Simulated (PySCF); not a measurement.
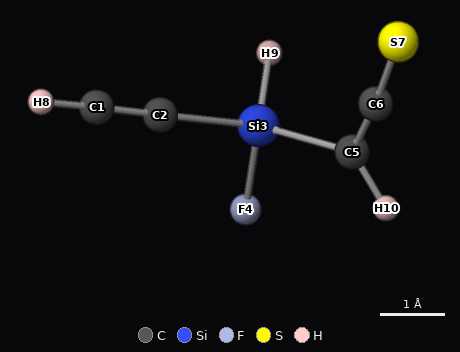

C4H3FSSi, before the relaxation. Style: ball-and-stick. Shown from a free direction.

The start comes from GFN2-xTB. Its atoms were then displaced at random by about 0.01 Å.

Theory: PBE0-D3(BJ)/def2-SVP geometry optimisation, gas phase (PySCF 2.14.0, density-fitted response routines).

```xyz
10

C     1.8110    1.7244    0.6064
C     1.2963    0.6910    0.2923
Si    0.4958   -0.9098   -0.1796
F     1.4313   -1.5828   -1.3428
C    -1.1547   -0.6142   -1.0048
C    -2.1143    0.0488   -0.4279
S    -3.1852    0.8427    0.3543
H     2.2417    2.6762    0.8608
H     0.4994   -1.8667    0.9375
H    -1.2710   -1.0304   -1.9700
```

### What does the optimiser find from here?

The largest move after the best rigid fit is that of H10, 1.41 Å. By element the largest moves are H 1.41 Å, S 1.26 Å, F 0.61 Å, C 0.45 Å, Si 0.24 Å. Near-neighbour distances that change, for instance: C5–H10 1.058 → 1.097 Å, C2–Si3 1.851 → 1.824 Å, Si3–C5 1.869 → 1.848 Å, C1–C2 1.196 → 1.216 Å. Among the angles between lasting bonds that change: F4–Si3–C5 104.8° → 110.0°, C5–Si3–H9 116.1° → 111.1°, Si3–C5–H10 116.0° → 120.1°. Among other motions, groups turn about Si3–C5 by about 65°. After 13 geometry steps the energy has fallen by 0.171 eV.

The structure at the end:

```xyz
10

C     1.5204    1.6983    0.8000
C     1.1768    0.6369    0.3154
Si    0.6108   -0.9482   -0.3868
F     1.3644   -1.1894   -1.8068
C    -1.2176   -0.8749   -0.6461
C    -1.8645    0.2644   -0.5501
S    -2.5755    1.6389   -0.4098
H     1.8281    2.6361    1.2286
H     0.9821   -2.0962    0.4762
H    -1.7744   -1.7869   -0.8944
```

The end point in the same view:

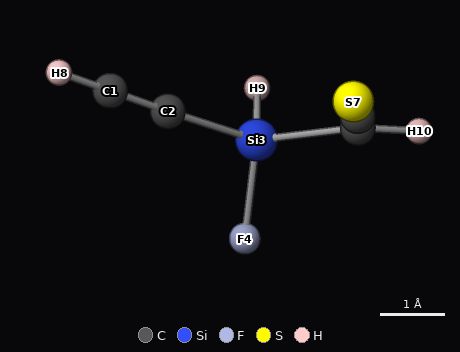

Timing: the PBE0-D3(BJ)/def2-SVP geometry optimisation behind this (10 atoms in its input) took 92 s (wall time) on one thread of Arm Neoverse V1, with a peak memory of 0.51 GiB. The host was shared, so the time is rough.
